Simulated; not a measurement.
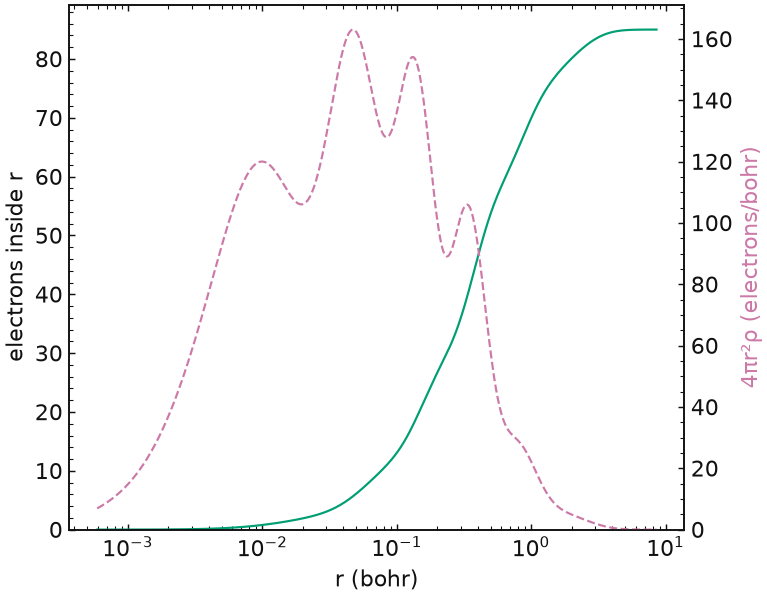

System: atomic astatine (At), configuration [Xe] 4f14 5d10 6s2 6p5 (high spin). Method: scalar-relativistic Kohn-Sham, TASK exchange with Perdew-Wang LDA correlation, spin-polarised, spherical densities, finite nucleus; computed with the in-house radial solver.

The plot shows the number of electrons inside radius r (solid) and the radial density 4πr²ρ (dashed).

**Describe it and give its main numbers.**

The count levels off at 85 electrons. Half of them lie within 0.361 bohr, 90 % within 1.45 bohr and 99 % within 3.49 bohr. The radial density has minima at 0.0195, 0.0837 and 0.237 bohr, where the count stands at 1.9, 10.9 and 30.1; these part the shells that the density resolves.

Run time: the run behind this took 0.39 s (wall time) on one thread (processor not recorded).
